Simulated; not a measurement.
# Mg on Pd(111): the work function

The potential energy of an electron, averaged over planes parallel to the surface, for a clean slab of Pd(111) and one with Mg on its upper face (PBE). Zero is each slab's Fermi level.

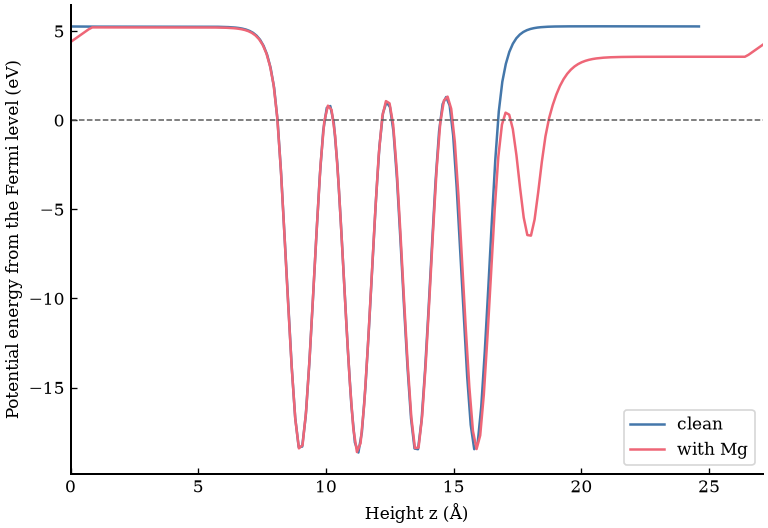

There is one Mg atom to 13.1 Å² of surface. Mg lowers the work function of the covered face from 5.27 to 3.56 eV; the bare lower face of the same slab stays at 5.21 eV. A drop means that the layer carries a dipole with its positive end outwards, of 0.12 e Å for each adsorbate. The slopes at the cell's edges are the counter-step of the dipole correction.

Unless a measurement is named, the values are calculated.

Measured cost of the runs behind these results (PBE, cutoff 420 eV), all on 4 threads of Arm Neoverse V1, shared host:

| run | formula | atoms | k-mesh | wall time |
| --- | --- | --- | --- | --- |
| relaxation of atoms | Pd | 4 | 12×12×1 | 12 s |
| relaxation of atoms and DOS | MgPd8 | 18 | 6×6×1 | 6.4 min |
